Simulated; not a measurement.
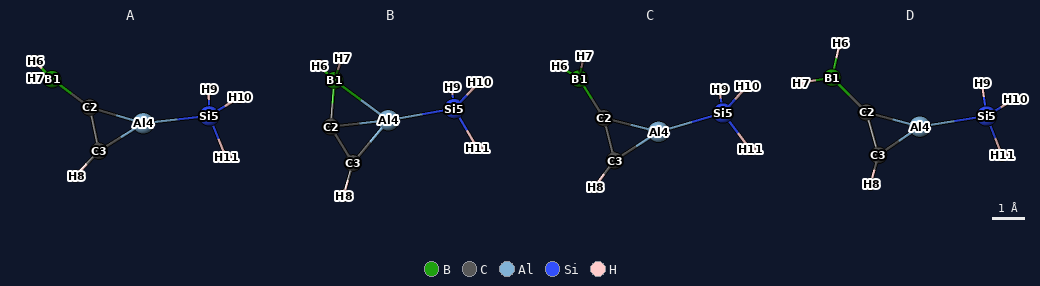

4 geometries from one relaxation of C2H6AlBSi, in shuffled order. A ball-and-stick model, seen at a tilt.

The run prepares the start of a later molecular dynamics calculation, from a guessed geometry.

Computed with an electronic-structure code, RKS PBE/STO-3G. (no spin polarisation; force threshold 0.02 eV/Å; at most 40 steps)

Order the frames from highest to lowest energy.

D, A, C, B. They are steps 0, 8, 14, 30, at +45.2 kcal/mol, +22.0 kcal/mol, +12.7 kcal/mol relative to the last. The energy falls by 45.2 kcal/mol in 28 accepted moves (30 points after the start). Largest force component: 2.2 eV/Å at the start, 0.013 eV/Å at the end. The line search rejected the trial steps at points 20, 29 of the run, counted from 0. H7 moves most after the best rigid fit: 2.11 Å. By element the largest moves are H 2.11 Å, B 0.72 Å, C 0.71 Å, Si 0.50 Å, Al 0.42 Å. Near-neighbour distances that change, for instance: B1–Al4 3.245 → 2.180 Å, C2–Al4 1.820 → 1.971 Å, Al4–Si5 2.371 → 2.282 Å, C2–C3 1.434 → 1.351 Å. Bond angles that change, for instance: B1–C2–Al4 148.2° → 76.7°, C2–Al4–Si5 155.9° → 176.6°, C2–C3–H8 146.3° → 129.6°. The run took 65 s on 1 thread of Arm Neoverse V1 (shared host), peak memory 0.13 GiB.

Limits of the set-up: STO-3G is a minimal basis, so the numbers are rough.
